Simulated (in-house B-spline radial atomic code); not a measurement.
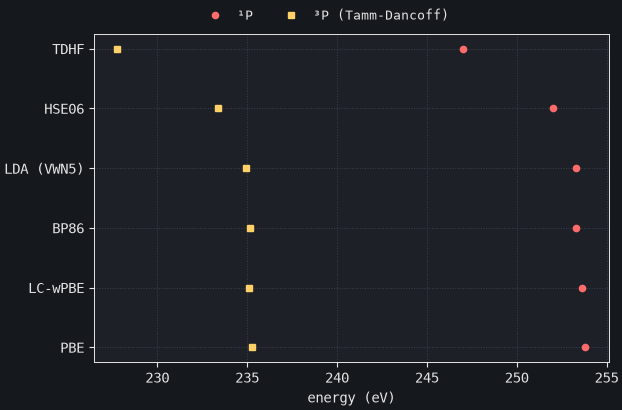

System: Sg⁴⁴⁺ in [Kr] 4d10 4f14 5s2. All runs are linear response, scalar-relativistic (spin-free X2C), without spin-orbit coupling, computed with an in-house B-spline radial code. The plot shows the lowest ¹P (full response) and ³P (Tamm-Dancoff) excitations, 5s→5p, by BP86, HSE06, LC-wPBE, LDA (VWN5), PBE and TDHF.

How far do the methods spread?

Answer. The ¹P energy runs from 247.0 eV (TDHF) to 253.8 eV (PBE), the ³P energy from 227.8 eV (TDHF) to 235.3 eV (PBE). The gap between the two (full singlet less Tamm-Dancoff triplet) is smallest for BP86 (18.1 eV) and largest for TDHF (19.2 eV).

Run times: 6 timed runs behind this needed 3.2 to 5.6 s of wall time each (median 4 s), on one thread of Arm Neoverse N1. The hosts were shared with other jobs.
